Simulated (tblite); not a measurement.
## Geometry relaxation of C₆H₁₂OSi₂ (part 1 of 2)

System: C₆H₁₂OSi₂, SMILES C#C[SiH2]O[SiH2]C1CCC1.
Method: GFN2-xTB geometry optimisation, gas phase (tblite 0.8.0).

It belongs to a series of runs on one base structure; here: constitutional isomer.

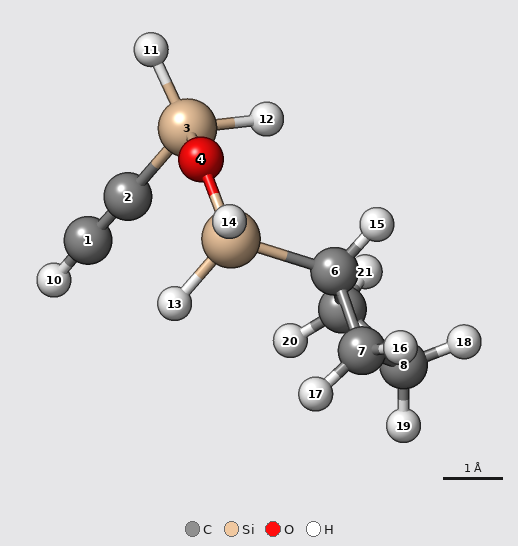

*The input geometry (ball-and-stick view, seen at a tilt; atoms are numbered from 1 in the order of the input).*

**Input file**
```
{"job": {"kind": "relax", "xc": "GFN2-xTB", "basis": "xTB"}, "charge": 0, "multiplicity": 1}
C      3.928400     1.338300    -0.198300
C      3.337700     0.358900    -0.575700
Si     2.443400    -1.184900    -1.127300
O      1.420900    -1.791900     0.014300
Si     0.186300    -1.299400     1.010700
C     -1.280100    -0.512700     0.053200
C     -2.378500     0.137100     0.924200
C     -2.491800     1.221900    -0.161800
C     -1.026400     0.896900    -0.529100
H      4.428800     2.214500     0.136000
H      3.404500    -2.232700    -1.519300
H      1.620700    -0.863200    -2.329600
H      0.721000    -0.327900     1.998400
H     -0.296000    -2.472000     1.764300
H     -1.681300    -1.206600    -0.682300
H     -3.279800    -0.469700     1.095800
H     -2.051200     0.538600     1.898400
H     -3.215200     0.963700    -0.958200
H     -2.693100     2.235800     0.193400
H     -0.305000     1.526800     0.016600
H     -0.802400     0.945100    -1.594100
```

The first line tells a small driver script what to run in tblite; the rest is the geometry in Å.

Launched with:
```bash
OMP_NUM_THREADS=1 python <driver script> task.json out
```

**Log**
```
step      E/eV     max force
  0    -720.93073    1.859
  1    -721.01596    0.586
  2    -721.06622    1.532
  3    -721.07416    2.374
  4    -721.11082    0.404
  5    -721.12188    0.273
  6    -721.13499    0.489
  7    -721.14870    0.488
  8    -721.16280    0.333
  9    -721.17260    0.188
 10    -721.17873    0.182
 11    -721.18264    0.156
 12    -721.18606    0.141
 13    -721.18938    0.124
 14    -721.19224    0.117
 15    -721.19461    0.123
 16    -721.19658    0.094
 17    -721.19806    0.071
 18    -721.19913    0.075
 19    -721.20014    0.075
 20    -721.20141    0.086
 21    -721.20289    0.087
 22    -721.20428    0.083
 23    -721.20546    0.083
 24    -721.20666    0.088
 25    -721.20798    0.088
 26    -721.20916    0.075
 27    -721.21001    0.077
 28    -721.21075    0.071
 29    -721.21168    0.098
 30    -721.21274    0.100
 31    -721.21351    0.058
 32    -721.21390    0.043
 33    -721.21419    0.047
 34    -721.21464    0.064
 35    -721.21530    0.080
 36    -721.21605    0.059
 37    -721.21660    0.050
 38    -721.21701    0.049
 39    -721.21746    0.071
 40    -721.21807    0.085
 41    -721.21882    0.069
 42    -721.21959    0.066
 43    -721.22037    0.066
 44    -721.22119    0.066
 45    -721.22203    0.063
 46    -721.22277    0.065
 47    -721.22338    0.054
 48    -721.22392    0.055
 49    -721.22441    0.048
 50    -721.22482    0.041
 51    -721.22519    0.039
 52    -721.22558    0.052
 53    -721.22601    0.060
 54    -721.22641    0.044
 55    -721.22670    0.047
 56    -721.22697    0.055
 57    -721.22725    0.041
 58    -721.22765    0.031
 59    -721.22781    0.031
 60    -721.22804    0.033
 61    -721.22818    0.030
 62    -721.22832    0.027
 63    -721.22841    0.024
 64    -721.22852    0.023
 65    -721.22865    0.031
 66    -721.22884    0.032
 67    -721.22902    0.031
 68    -721.22917    0.024
 69    -721.22929    0.025
 70    -721.22941    0.025
 71    -721.22953    0.033
 72    -721.22963    0.025
 73    -721.22970    0.015
 74    -721.22976    0.018
 75    -721.22981    0.016
 76    -721.22989    0.016
 77    -721.22995    0.016
 78    -721.22999    0.016
 79    -721.23003    0.013
 80    -721.23007    0.016
 81    -721.23012    0.017
 82    -721.23015    0.011
 83    -721.23017    0.014
 84    -721.23019    0.010
```

**Trajectory as extended XYZ (Å, eV, eV/Å), 23 of the 85 frames kept, from step=0 to step=84**
```
21
Properties=species:S:1:pos:R:3:forces:R:3 step=0 energy=-720.93073
C     3.9284    1.3383   -0.1983   -0.0060   0.1060   0.0560
C     3.3377    0.3589   -0.5757   -0.1030  -0.1550   0.1000
Si    2.4434   -1.1849   -1.1273   -0.2750  -0.0430  -0.3850
O     1.4209   -1.7919    0.0143   -0.2350   0.6020   0.1860
Si    0.1863   -1.2994    1.0107    0.1250  -0.0630  -0.0100
C    -1.2801   -0.5127    0.0532    1.3710   0.2580   1.2280
C    -2.3785    0.1371    0.9242   -0.8350  -0.3850  -0.3460
C    -2.4918    1.2219   -0.1618    0.1770   0.3460   0.3730
C    -1.0264    0.8969   -0.5291   -0.6780   0.0430  -0.7160
H     4.4288    2.2145    0.1360   -0.1510  -0.3160  -0.1470
H     3.4045   -2.2327   -1.5193   -0.1570   0.0670   0.3690
H     1.6207   -0.8632   -2.3296    0.1480   0.0450   0.3670
H     0.7210   -0.3279    1.9984   -0.0160  -0.1520  -0.3490
H    -0.2960   -2.4720    1.7643    0.2290  -0.0070  -0.2870
H    -1.6813   -1.2066   -0.6823   -0.1840   0.2250  -0.0560
H    -3.2798   -0.4697    1.0958    0.2190   0.1320  -0.0020
H    -2.0512    0.5386    1.8984    0.1110  -0.2430  -0.5760
H    -3.2152    0.9637   -0.9582    0.4720   0.0690   0.4170
H    -2.6931    2.2358    0.1934   -0.0420  -0.0480  -0.1050
H    -0.3050    1.5268    0.0166   -0.3240  -0.4910  -0.0920
H    -0.8024    0.9451   -1.5941    0.1550   0.0110  -0.0250
21
Properties=species:S:1:pos:R:3:forces:R:3 step=4 energy=-721.11082
C     3.9186    1.3313   -0.1995   -0.2280  -0.3170  -0.1040
C     3.3286    0.3458   -0.5682    0.0570   0.1260   0.1170
Si    2.4285   -1.1832   -1.1408    0.0450   0.0640   0.0580
O     1.4130   -1.7457    0.0180    0.0440   0.1890  -0.0450
Si    0.2008   -1.3036    1.0214   -0.0680   0.0960   0.0210
C    -1.2380   -0.4981    0.0919   -0.2310   0.0450  -0.1870
C    -2.3960    0.1251    0.9069    0.1010  -0.0280   0.0360
C    -2.4865    1.2311   -0.1448    0.0040  -0.0120  -0.0520
C    -1.0517    0.8964   -0.5519    0.1420  -0.0770   0.0300
H     4.4220    2.1981    0.1277   -0.0160  -0.0600  -0.0340
H     3.3921   -2.2307   -1.4872   -0.0740  -0.0690   0.2710
H     1.6237   -0.8558   -2.3112   -0.1390   0.1220  -0.0870
H     0.7246   -0.3348    1.9764    0.1580   0.1220   0.0490
H    -0.2773   -2.4787    1.7412    0.1360  -0.2170  -0.1350
H    -1.6748   -1.1731   -0.6600    0.1460   0.0830   0.1510
H    -3.2818   -0.4749    1.0937   -0.0440  -0.1090  -0.1010
H    -2.0467    0.5201    1.8578    0.0600  -0.0180   0.0730
H    -3.1872    0.9696   -0.9326   -0.1020   0.0050  -0.0750
H    -2.6960    2.2419    0.1920    0.0190   0.0870   0.0860
H    -0.3313    1.4927    0.0053    0.0400   0.0290   0.0080
H    -0.7937    0.9435   -1.6066   -0.0510  -0.0610  -0.0810
21
Properties=species:S:1:pos:R:3:forces:R:3 step=8 energy=-721.16280
C     3.8973    1.3137   -0.2019    0.1250   0.2020   0.0790
C     3.3131    0.3277   -0.5556   -0.0480  -0.0640  -0.0820
Si    2.4196   -1.1720   -1.1498   -0.1880  -0.1060  -0.1310
O     1.4083   -1.6848    0.0191   -0.1120  -0.0410   0.0520
Si    0.1958   -1.2843    1.0332    0.0870  -0.0010   0.1150
C    -1.2402   -0.4852    0.0946    0.1480  -0.0990   0.0940
C    -2.3963    0.1218    0.9052   -0.0780   0.0810  -0.0300
C    -2.4848    1.2374   -0.1465   -0.0160   0.0120   0.0240
C    -1.0459    0.8932   -0.5609   -0.1240   0.1230   0.0150
H     4.4124    2.1727    0.1151    0.0360   0.0710   0.0400
H     3.3702   -2.2493   -1.4091   -0.0450  -0.0890   0.1080
H     1.6000   -0.8260   -2.3167    0.0360   0.0190   0.0050
H     0.7595   -0.3134    1.9760   -0.0170  -0.0200   0.0170
H    -0.2327   -2.5253    1.6938    0.1380   0.0630  -0.1490
H    -1.6541   -1.1633   -0.6426   -0.0840  -0.2430  -0.2110
H    -3.2828   -0.4956    1.0691    0.1270   0.0880  -0.0280
H    -2.0350    0.5057    1.8578   -0.1170  -0.0210   0.0540
H    -3.1943    0.9773   -0.9335    0.0110   0.0850   0.0470
H    -2.6892    2.2517    0.2060    0.0580  -0.1270  -0.0430
H    -0.3282    1.4871    0.0001    0.0910   0.0910  -0.0860
H    -0.8015    0.9278   -1.6239   -0.0300  -0.0250   0.1100
21
Properties=species:S:1:pos:R:3:forces:R:3 step=11 energy=-721.18264
C     3.8925    1.3125   -0.2000   -0.0370  -0.0890  -0.0380
C     3.3072    0.3239   -0.5566    0.0630   0.1300  -0.0600
Si    2.4018   -1.1752   -1.1607    0.0350   0.0350   0.0850
O     1.3974   -1.6648    0.0214   -0.0080  -0.0910  -0.0600
Si    0.1999   -1.2736    1.0479    0.0180   0.0310  -0.0250
C    -1.2365   -0.4889    0.0962   -0.0440  -0.0090  -0.0540
C    -2.3971    0.1260    0.9028    0.0610  -0.0820  -0.0180
C    -2.4852    1.2391   -0.1462    0.0330  -0.0150   0.0390
C    -1.0489    0.8987   -0.5596    0.0460  -0.0920   0.0200
H     4.4127    2.1705    0.1147    0.0110   0.0360   0.0400
H     3.3537   -2.2672   -1.3627   -0.0960  -0.0340   0.0310
H     1.5907   -0.8102   -2.3227    0.0200  -0.0170  -0.0440
H     0.7741   -0.3038    1.9813   -0.0440  -0.0100   0.0650
H    -0.1984   -2.5420    1.6587    0.0650   0.0150  -0.0180
H    -1.6486   -1.1800   -0.6502    0.0750   0.0500   0.0920
H    -3.2741   -0.4977    1.0551   -0.0590   0.0110   0.0190
H    -2.0434    0.4984    1.8650   -0.1150  -0.0020  -0.0330
H    -3.1991    0.9894   -0.9316    0.0220   0.0490   0.0310
H    -2.6807    2.2475    0.2101    0.0050   0.0550   0.0170
H    -0.3177    1.4957   -0.0122   -0.0370   0.0110  -0.1000
H    -0.8093    0.9185   -1.6213   -0.0140   0.0180   0.0100
21
Properties=species:S:1:pos:R:3:forces:R:3 step=15 energy=-721.19461
C     3.8947    1.3144   -0.1998    0.0460   0.0770   0.0090
C     3.3083    0.3354   -0.5762   -0.0250  -0.0220  -0.0410
Si    2.3965   -1.1692   -1.1572    0.0180   0.0080  -0.0530
O     1.3873   -1.6720    0.0122    0.0170   0.0230  -0.0120
Si    0.2073   -1.2630    1.0506    0.0200  -0.0430   0.0010
C    -1.2325   -0.4916    0.0984    0.0190   0.0470   0.0780
C    -2.3971    0.1162    0.8991   -0.1050   0.0600   0.0250
C    -2.4789    1.2401   -0.1390   -0.0180   0.0270  -0.0230
C    -1.0468    0.8907   -0.5601   -0.0260   0.0760  -0.0530
H     4.4127    2.1729    0.1221   -0.0080  -0.0110   0.0140
H     3.3224   -2.2861   -1.3284   -0.0310  -0.0150  -0.0130
H     1.5941   -0.8065   -2.3316    0.0580  -0.0320   0.0200
H     0.7720   -0.3009    1.9987   -0.0300  -0.0180   0.0160
H    -0.1633   -2.5484    1.6351    0.0050  -0.0110   0.0540
H    -1.6331   -1.1869   -0.6429    0.0130  -0.0320  -0.0080
H    -3.2816   -0.4981    1.0486   -0.0440  -0.0440  -0.0520
H    -2.0705    0.4929    1.8658    0.0240  -0.0150   0.0530
H    -3.1970    1.0073   -0.9238   -0.0120   0.0030  -0.0230
H    -2.6710    2.2518    0.2175    0.0570  -0.0290   0.0520
H    -0.3149    1.5035   -0.0376    0.0470  -0.0080   0.0370
H    -0.8175    0.9146   -1.6220   -0.0250  -0.0420  -0.0840
21
Properties=species:S:1:pos:R:3:forces:R:3 step=19 energy=-721.20014
C     3.8980    1.3192   -0.2025   -0.0170  -0.0160  -0.0200
C     3.3095    0.3451   -0.5906    0.0200   0.0160   0.0120
Si    2.3994   -1.1655   -1.1608    0.0210  -0.0080   0.0130
O     1.3863   -1.6695    0.0054    0.0010   0.0710   0.0230
Si    0.2127   -1.2644    1.0522   -0.0400   0.0090   0.0090
C    -1.2319   -0.4856    0.1069   -0.0040  -0.0180  -0.0250
C    -2.4081    0.1188    0.9000    0.0580  -0.0290  -0.0230
C    -2.4790    1.2443   -0.1384    0.0060   0.0020   0.0140
C    -1.0483    0.8947   -0.5660    0.0040  -0.0520   0.0320
H     4.4129    2.1750    0.1298    0.0040   0.0060   0.0070
H     3.3035   -2.2988   -1.3168    0.0380  -0.0230  -0.0310
H     1.6053   -0.8106   -2.3364    0.0010  -0.0020  -0.0560
H     0.7648   -0.3042    2.0099    0.0000  -0.0190   0.0030
H    -0.1467   -2.5534    1.6364   -0.0070  -0.0060   0.0410
H    -1.6211   -1.1907   -0.6347   -0.0040   0.0220   0.0320
H    -3.2922   -0.5037    1.0352    0.0280   0.0320  -0.0450
H    -2.0830    0.4867    1.8733   -0.0480  -0.0190  -0.0170
H    -3.1986    1.0180   -0.9241   -0.0120   0.0400   0.0060
H    -2.6570    2.2520    0.2309    0.0020   0.0290   0.0150
H    -0.3080    1.5044   -0.0469   -0.0180  -0.0150  -0.0430
H    -0.8273    0.9052   -1.6334   -0.0330  -0.0220   0.0520
21
Properties=species:S:1:pos:R:3:forces:R:3 step=23 energy=-721.20546
C     3.9002    1.3267   -0.2091    0.0060   0.0060   0.0150
C     3.3140    0.3541   -0.6046    0.0100  -0.0550  -0.0020
Si    2.4068   -1.1652   -1.1665    0.0060   0.0200  -0.0130
O     1.3862   -1.6407    0.0054    0.0130   0.0310   0.0030
Si    0.2098   -1.2662    1.0601    0.0180   0.0160   0.0090
C    -1.2304   -0.4843    0.1143   -0.0150  -0.0350   0.0080
C    -2.4113    0.1175    0.8955   -0.0540  -0.0160   0.0130
C    -2.4775    1.2515   -0.1334    0.0400   0.0060   0.0230
C    -1.0516    0.8895   -0.5664    0.0200  -0.0080  -0.0210
H     4.4138    2.1785    0.1396   -0.0250  -0.0270  -0.0320
H     3.2940   -2.3183   -1.3134    0.0090   0.0550  -0.0100
H     1.6221   -0.8173   -2.3560    0.0320  -0.0210   0.0100
H     0.7567   -0.3139    2.0240    0.0210   0.0280   0.0460
H    -0.1302   -2.5594    1.6509   -0.0150   0.0160  -0.0060
H    -1.6124   -1.1942   -0.6218   -0.0490  -0.0430  -0.0510
H    -3.2969   -0.5031    1.0040   -0.0560  -0.0440   0.0020
H    -2.1097    0.4733    1.8792   -0.0080   0.0050   0.0060
H    -3.2032    1.0440   -0.9208    0.0200   0.0490   0.0600
H    -2.6385    2.2573    0.2509   -0.0060   0.0040  -0.0150
H    -0.3021    1.5016   -0.0679    0.0180   0.0180  -0.0020
H    -0.8486    0.8855   -1.6345    0.0160  -0.0060  -0.0440
21
Properties=species:S:1:pos:R:3:forces:R:3 step=27 energy=-721.21001
C     3.8997    1.3280   -0.2132   -0.0030  -0.0350   0.0020
C     3.3241    0.3518   -0.6146    0.0360   0.0030   0.0060
Si    2.4133   -1.1621   -1.1731   -0.0260  -0.0190   0.0080
O     1.3891   -1.6057    0.0074   -0.0060  -0.0160   0.0090
Si    0.2108   -1.2616    1.0704    0.0040   0.0380   0.0050
C    -1.2352   -0.4915    0.1187   -0.0260   0.0160  -0.0180
C    -2.4229    0.1113    0.8930   -0.0040   0.0060  -0.0090
C    -2.4684    1.2586   -0.1231   -0.0350  -0.0020  -0.0080
C    -1.0503    0.8810   -0.5697   -0.0270   0.0080   0.0020
H     4.4097    2.1776    0.1403    0.0070   0.0330  -0.0110
H     3.2909   -2.3216   -1.3130    0.0300   0.0250   0.0020
H     1.6427   -0.8273   -2.3729   -0.0060  -0.0040  -0.0090
H     0.7550   -0.3160    2.0465   -0.0110   0.0070   0.0030
H    -0.1197   -2.5600    1.6608   -0.0010   0.0390  -0.0370
H    -1.6159   -1.2045   -0.6194    0.0060   0.0070   0.0210
H    -3.3127   -0.5105    0.9772   -0.0070   0.0220   0.0170
H    -2.1366    0.4601    1.8842   -0.0080  -0.0490   0.0040
H    -3.2036    1.0784   -0.9051   -0.0190  -0.0120  -0.0350
H    -2.6219    2.2641    0.2664    0.0650  -0.0110   0.0400
H    -0.2934    1.5000   -0.0888    0.0210  -0.0580  -0.0070
H    -0.8636    0.8666   -1.6425    0.0100   0.0000   0.0160
21
Properties=species:S:1:pos:R:3:forces:R:3 step=31 energy=-721.21351
C     3.9028    1.3258   -0.2136    0.0360   0.0410   0.0060
C     3.3396    0.3459   -0.6231   -0.0190  -0.0120  -0.0020
Si    2.4136   -1.1620   -1.1764    0.0400   0.0270   0.0140
O     1.3891   -1.5824    0.0114   -0.0090  -0.0100  -0.0060
Si    0.2112   -1.2465    1.0777   -0.0390   0.0080  -0.0420
C    -1.2438   -0.4940    0.1202    0.0240  -0.0110   0.0210
C    -2.4361    0.1070    0.8892    0.0110  -0.0130  -0.0030
C    -2.4678    1.2645   -0.1168    0.0340   0.0030  -0.0010
C    -1.0556    0.8748   -0.5733    0.0130  -0.0430  -0.0020
H     4.4063    2.1828    0.1359   -0.0120  -0.0250  -0.0200
H     3.2965   -2.3170   -1.3108    0.0210  -0.0140   0.0140
H     1.6577   -0.8369   -2.3883   -0.0270   0.0020   0.0130
H     0.7509   -0.3132    2.0671   -0.0140   0.0320  -0.0170
H    -0.1114   -2.5495    1.6574   -0.0140   0.0000  -0.0100
H    -1.6181   -1.2135   -0.6139    0.0110  -0.0080   0.0110
H    -3.3296   -0.5114    0.9598   -0.0050   0.0170  -0.0150
H    -2.1606    0.4364    1.8899    0.0030  -0.0030  -0.0050
H    -3.2086    1.1053   -0.8997    0.0030   0.0250   0.0170
H    -2.5909    2.2665    0.2901   -0.0050   0.0030   0.0130
H    -0.2808    1.4832   -0.1069   -0.0270  -0.0240   0.0180
H    -0.8735    0.8514   -1.6465   -0.0280   0.0040  -0.0040
21
Properties=species:S:1:pos:R:3:forces:R:3 step=34 energy=-721.21464
C     3.9056    1.3260   -0.2148   -0.0130  -0.0300  -0.0270
C     3.3431    0.3455   -0.6243    0.0070   0.0350   0.0140
Si    2.4172   -1.1603   -1.1760   -0.0160  -0.0330  -0.0100
O     1.3882   -1.5761    0.0110    0.0080   0.0000  -0.0200
Si    0.2089   -1.2418    1.0764    0.0520  -0.0250   0.0280
C    -1.2449   -0.4961    0.1218   -0.0330  -0.0150  -0.0290
C    -2.4382    0.1046    0.8876   -0.0070   0.0160   0.0070
C    -2.4642    1.2663   -0.1144   -0.0110   0.0000   0.0190
C    -1.0560    0.8686   -0.5747   -0.0080   0.0270  -0.0030
H     4.4054    2.1832    0.1327    0.0330   0.0420   0.0100
H     3.3005   -2.3171   -1.3071    0.0030   0.0060   0.0160
H     1.6584   -0.8390   -2.3897    0.0000  -0.0040   0.0420
H     0.7474   -0.3084    2.0691   -0.0260   0.0120  -0.0410
H    -0.1105   -2.5466    1.6540   -0.0140  -0.0010  -0.0040
H    -1.6168   -1.2170   -0.6104   -0.0060  -0.0400  -0.0140
H    -3.3349   -0.5095    0.9526   -0.0030   0.0020  -0.0190
H    -2.1668    0.4289    1.8906    0.0080   0.0060   0.0100
H    -3.2090    1.1163   -0.8955    0.0090   0.0210   0.0170
H    -2.5823    2.2673    0.2984    0.0120  -0.0120   0.0020
H    -0.2805    1.4748   -0.1095    0.0160   0.0030   0.0160
H    -0.8797    0.8473   -1.6485   -0.0120  -0.0100  -0.0130
21
Properties=species:S:1:pos:R:3:forces:R:3 step=38 energy=-721.21701
C     3.9163    1.3296   -0.2221    0.0020   0.0310  -0.0020
C     3.3528    0.3486   -0.6289   -0.0060  -0.0010  -0.0040
Si    2.4266   -1.1609   -1.1764    0.0100   0.0190   0.0210
O     1.3878   -1.5596    0.0069    0.0100  -0.0170   0.0250
Si    0.2106   -1.2343    1.0765   -0.0340  -0.0160  -0.0180
C    -1.2538   -0.5062    0.1205    0.0040   0.0040  -0.0100
C    -2.4471    0.0999    0.8848   -0.0030  -0.0200  -0.0090
C    -2.4568    1.2730   -0.1029   -0.0090   0.0120   0.0120
C    -1.0598    0.8572   -0.5788   -0.0100   0.0030   0.0060
H     4.4096    2.1925    0.1258    0.0120  -0.0160  -0.0140
H     3.3126   -2.3173   -1.2945   -0.0050   0.0050   0.0150
H     1.6628   -0.8476   -2.3865    0.0040   0.0020   0.0000
H     0.7307   -0.2916    2.0677    0.0040   0.0150  -0.0270
H    -0.1111   -2.5396    1.6474    0.0050  -0.0320   0.0230
H    -1.6168   -1.2391   -0.6052   -0.0280   0.0110  -0.0060
H    -3.3518   -0.5037    0.9262   -0.0050  -0.0180   0.0130
H    -2.1854    0.4080    1.8963    0.0040  -0.0130  -0.0190
H    -3.2101    1.1545   -0.8801   -0.0090  -0.0060   0.0040
H    -2.5519    2.2686    0.3256    0.0180   0.0280   0.0170
H    -0.2731    1.4527   -0.1169    0.0160  -0.0010  -0.0460
H    -0.9010    0.8322   -1.6557    0.0190   0.0100   0.0180
```

Time and hardware: the GFN2-xTB geometry optimisation behind this (21 atoms in its input) took 1.4 s (wall time) on one thread of Arm Neoverse N1, with a peak memory of 0.18 GiB. The host was shared with other jobs, which can slow a run.
